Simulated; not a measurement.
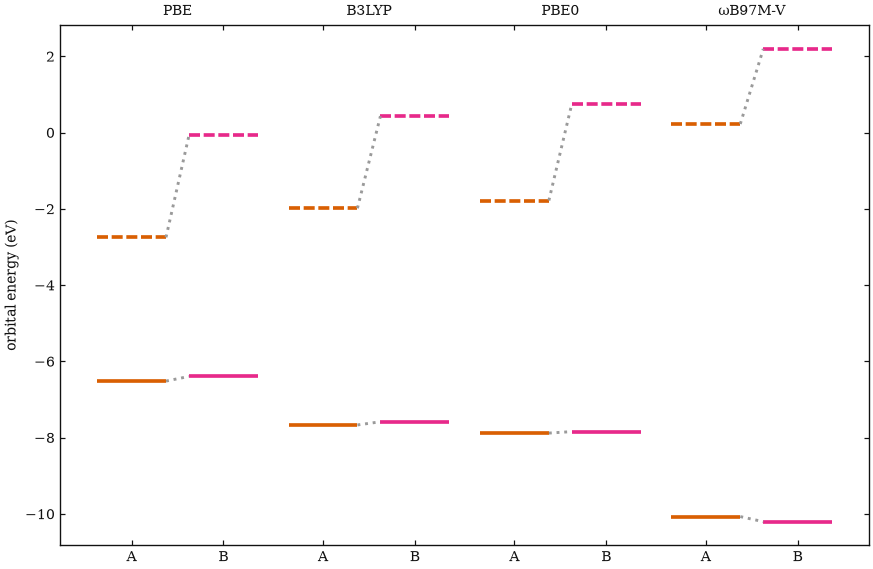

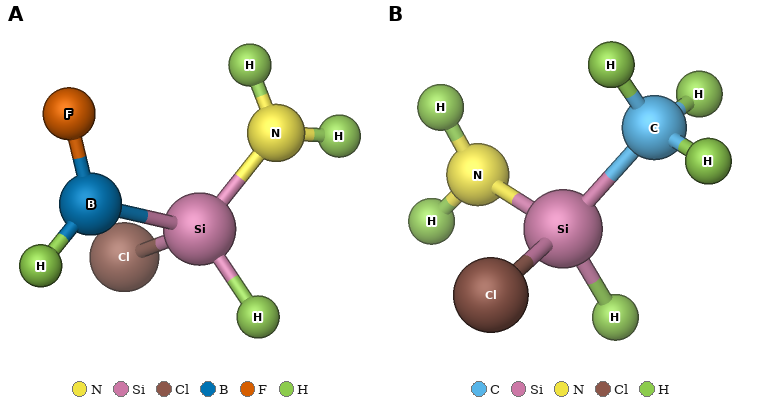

One change: A, BSiNH₄ClF (SMILES N[Si@H](Cl)BF), becomes B, CH₆ClNSi (SMILES C[Si@H](N)Cl). BHF (bound through B) on Si is replaced by CH₃. HOMO (solid) and LUMO (dashed) computed in def2-TZVPP at PBE0-D4/def2-TZVP geometries, both minima by their frequencies, gas phase. Empty levels above zero depend strongly on the basis.

What does the change do to HOMO and LUMO?

PBE: the HOMO rises by 0.12 eV, the LUMO rises by 2.67 eV, and the separation goes from 3.77 to 6.32 eV. B3LYP: the HOMO rises by 0.08 eV, the LUMO rises by 2.42 eV, and the separation goes from 5.68 to 8.01 eV. PBE0: the HOMO rises by 0.04 eV, the LUMO rises by 2.54 eV, and the separation goes from 6.10 to 8.60 eV. ωB97M-V: the HOMO falls by 0.13 eV, the LUMO rises by 1.97 eV, and the separation goes from 10.30 to 12.40 eV.

Do the functionals agree on the effect?

Not on every direction; the HOMO shift lies between −0.13 and 0.12 eV and the LUMO shift between 1.97 and 2.67 eV, while the separations themselves differ by up to 6.5 eV between functionals.

Caveats: one conformer of each flexible molecule.
